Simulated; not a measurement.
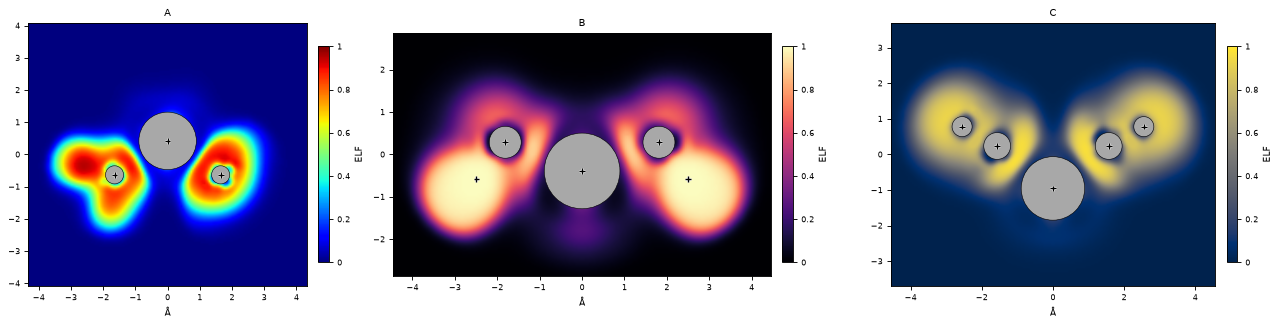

The electron localisation function of 3 systems, each on a plane through atoms (crosses mark nuclei in the plane; grey discs cover the cores).

Theory: UKS PBE0-D4/def2-TZVP.

System 1: C2Cl2NiO2 (triplet), the plane of atoms C4, Ni1 and C6. Geometry: B3LYP-D4/def2-SVP.

```xyz
7

Ni    0.4487    0.4384    0.0291
Cl    1.6717    0.3357   -1.7811
Cl    0.2717    1.5636    1.8952
C    -1.4274    0.6839   -0.5214
O    -2.4744    0.9956   -0.7988
C     0.6194   -1.4733    0.4756
O     0.8902   -2.5439    0.7015
```

System 2: H8NiO4 (charge +3, quartet), the plane of atoms O2, Ni1 and O11. Geometry: PBE-D4/def2-SVP.

```csv
atom,x (Å),y (Å),z (Å)
Ni,0.0004,0.0001,0.0009
O,0.4247,-0.0800,1.9086
H,1.1648,0.3863,2.3956
H,-0.1972,-0.4307,2.6117
O,1.8066,0.2650,-0.7009
H,2.0091,0.5846,-1.6287
H,2.6726,-0.0649,-0.3219
O,-1.2894,1.3785,-0.5134
H,-1.3046,2.3065,-0.1359
H,-1.8945,1.3888,-1.3109
O,-0.9429,-1.5657,-0.6951
H,-1.9314,-1.7076,-0.7653
H,-0.5182,-2.4609,-0.8447
```

System 3: C2H6Ni (triplet), the plane of atoms C2, Ni1 and C6. Geometry: r2SCAN-D4/def2-TZVP.

```yaml
atoms:
  - { symbol: Ni, position_ang: [0.5525, -0.3913, -0.0042] }
  - { symbol: C, position_ang: [0.0296, 0.0209, 1.8124] }
  - { symbol: H, position_ang: [0.0415, 1.0999, 1.9855] }
  - { symbol: H, position_ang: [0.7535, -0.4570, 2.4855] }
  - { symbol: H, position_ang: [-0.9685, -0.3695, 2.0275] }
  - { symbol: C, position_ang: [-0.0278, -0.0221, -1.8125] }
  - { symbol: H, position_ang: [-1.0436, -0.3900, -1.9774] }
  - { symbol: H, position_ang: [0.6557, -0.5413, -2.4966] }
  - { symbol: H, position_ang: [0.0071, 1.0504, -2.0204] }
```

Which map belongs to which system?

Answer. Panel A is system 2, H8NiO4: the plane holds Ni and O. Ni–O (1.96 Å): the ELF peaks at about 0.90 in the valence shell of O, 0.6 Å from its nucleus, and is about 0.20 at the midpoint. Panel B is system 3, C2H6Ni: the plane holds Ni, C and H. C–Ni (1.93 Å): the ELF peaks at about 0.90 in the valence shell of C, 0.7 Å from its nucleus, and is about 0.45 at the midpoint. Panel C is system 1, C2Cl2NiO2: the plane holds Ni, C and O. C–O (1.13 Å): the ELF peaks at about 0.85 between the atoms (a short, multiple covalent bond).

Time and hardware: 3 timed runs behind this (PBE0-D4/def2-TZVP single point; inputs of 7 to 13 atoms) took 9 to 31 s of wall time each, on 2 to 4 threads of various Arm Neoverse and Intel Xeon processors. Launch command of the longest: `dft run in.yaml --threads 4 --pin off --events-out ev --progress --plain --max-ram 8704MiB`. The hosts were shared, and the program was a development build.
